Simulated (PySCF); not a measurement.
## Electronic structure of C4H13GeNOSi (SMILES [SiH3][O][GeH2][N]1CCCC1) in real space

The calculation's input:

```
{"job": {"kind": "uv", "xc": "CAM-B3LYP", "basis": "def2-SVPD", "ip": true}, "charge": 0, "multiplicity": 1}
Si     3.528452     1.036582     0.280427
O      3.300560    -0.241457    -0.747756
Ge     1.793863    -1.052420    -1.282309
N      0.347783    -0.428584    -0.390634
C     -0.085352    -0.849396     0.924615
C     -1.597817    -0.580942     0.909366
C     -1.784714     0.529170    -0.148191
C     -0.370954     0.790893    -0.694755
H      2.853029     2.276138    -0.223191
H      2.986171     0.748634     1.647593
H      4.992622     1.299192     0.389965
H      1.623229    -0.714307    -2.769054
H      1.973554    -2.538557    -0.951261
H      0.167381    -1.904647     1.113296
H      0.397110    -0.249735     1.724840
H     -2.139660    -1.489722     0.609464
H     -1.969752    -0.291088     1.902944
H     -2.447411     0.183315    -0.954709
H     -2.231035     1.443177     0.269917
H     -0.355442     1.005781    -1.774962
H      0.075512     1.668152    -0.181351
```

Run with:

```sh
OMP_NUM_THREADS=1 python probes_run.py task.json out
```

Geometry: PBE0-D3(BJ)/def2-SVP.

Level of theory: CAM-B3LYP/def2-SVPD, SCF density, gas phase in PySCF 2.14.0.

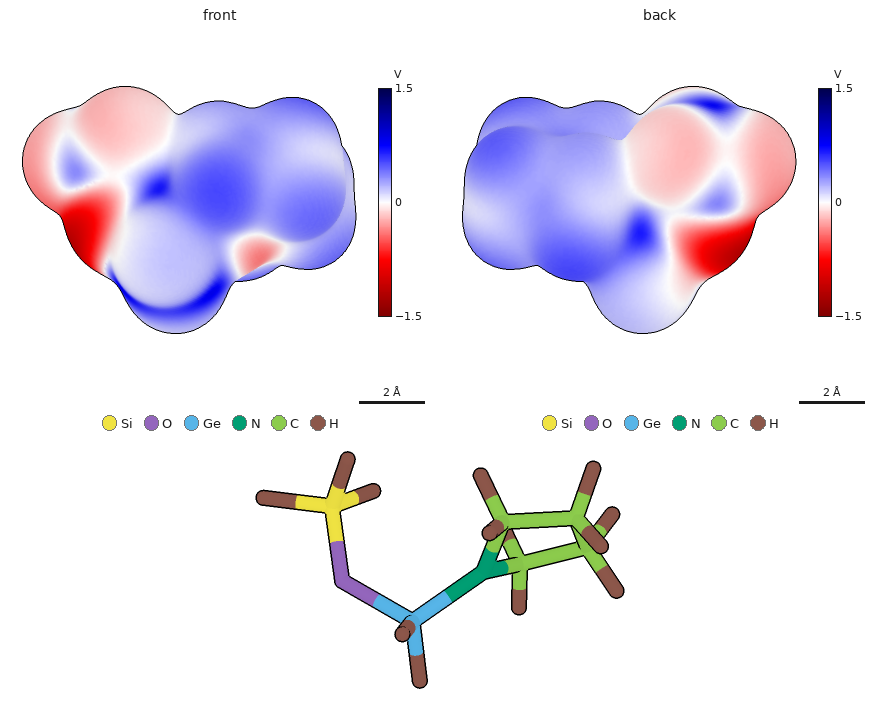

Figure 1. The molecular electrostatic potential painted on the density surface at 0.001 e/bohr³, seen from the front and from behind; red is negative and blue positive. The bare structure is drawn below in the same view.

**Where is the surface potential most negative and most positive?**

The most negative region (about −1.1 V) lies over O2, the most positive (about +0.7 V) over Si1 and Ge3. O2 is a likely acceptor of a hydrogen bond.

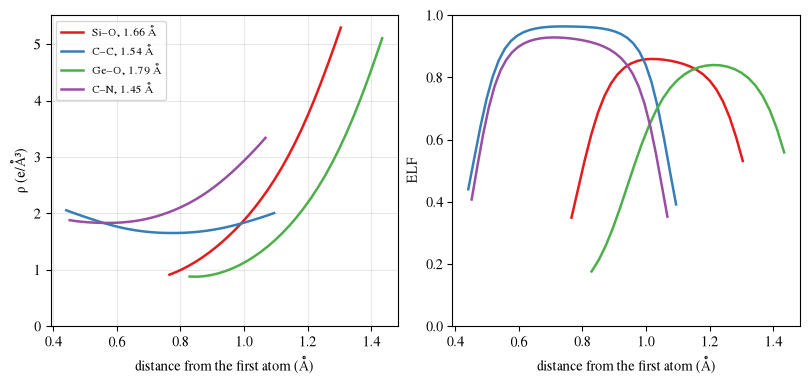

Figure 2. Electron density and electron localisation function along straight lines between neighbouring atoms. The curves leave out the atomic cores.

**What can be read from the curves?**

Si–O (1.66 Å): ρ is about 1.1 e/Å³ halfway; the ELF peaks at about 0.85 between the atoms: a shared but strongly polarised pair.
C–C (1.54 Å): the density is about 1.7 e/Å³ at the midpoint; the ELF peaks at about 0.95 between the atoms, as expected for localised, covalent bonding.
Ge–O (1.79 Å): ρ at the midpoint is about 0.91 e/Å³; the ELF peaks at about 0.85 in the valence shell of O, 0.6 Å from its nucleus, and is about 0.30 at the midpoint.
C–N (1.45 Å): ρ is about 1.9 e/Å³ halfway; the ELF peaks at about 0.95 between the atoms; a covalent bond.

The TDDFT CAM-B3LYP/def2-SVPD run behind this (21 atoms in its input) needed 7.1 min of wall time on one thread of Arm Neoverse N1, with a peak memory of 1.5 GiB. The host was shared with other jobs, which can slow a run.
